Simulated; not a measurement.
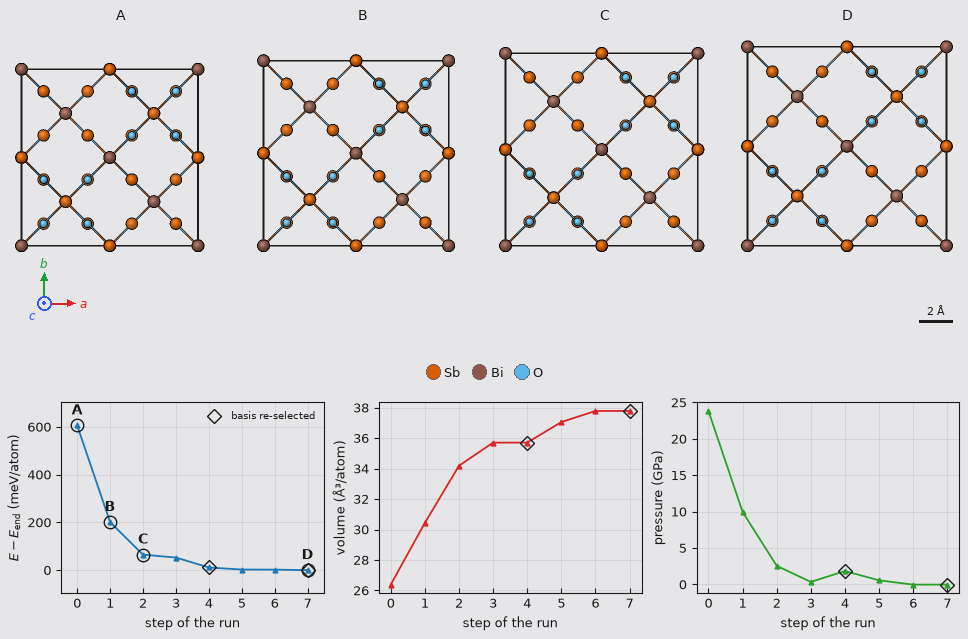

Frames of a relaxation of solid BiSb₃O₂ (a generated structure, set up in Fd-3m) (coarse preliminary run), marked on the history of the run. A ball-and-stick model of the conventional cell (4 times the calculation's cell), seen along the c axis. Lengths and directions refer to the drawn axes.

All numbers below come from DFT PBE, scalar-relativistic, plane waves, PAW. Set-up: plane-wave cutoff 420 eV; k-point mesh 4 × 4 × 4; occupations gaussian; smearing width 0.1 eV; no spin polarisation; cell and atoms relaxed; force threshold 0.04 eV/Å; at most 70 steps.

Question: Describe the path.

Answer: After 5 accepted moves (7 points after the start) the energy has fallen by 606 meV per atom. All forces vanish by symmetry, so only the cell relaxes. The pressure goes from 23.83 to −0.02 GPa. The SCF was repeated twice at an unchanged geometry on a basis and grid sized afresh for the cell, which shifted the energy by 41.6 meV per atom at most. The atoms keep their places relative to the cell (all moves are under 0.005 Å). Cell: a = b = c 10.819 → 12.195 Å (+12.7 %). Volume +43.2 %. Near-neighbour distances that change, for instance: O–Sb 2.342 → 2.640 Å, Bi–Sb 2.342 → 2.640 Å. The space group stays Fd-3m (No. 227). Energy changes below include the shifts from bases selected anew. From step 0 to 1: volume +15.3 %, energy −405 meV per atom. From step 1 to 2: volume +12.3 %, energy −136 meV per atom. From step 2 to 7: volume +10.5 %, energy −65.0 meV per atom.

The PBE cell relaxation behind this (12 atoms in its input) took 2.1 min on one thread of Intel Xeon Platinum 8488C (Sapphire Rapids), with a peak memory of 0.88 GiB. The command was `dft run input.yaml --threads 1 --pin off --max-ram 2560MiB --backend cpu --events-out ev --progress --plain --runs-dir out`. The host was shared, and the program was a development build.
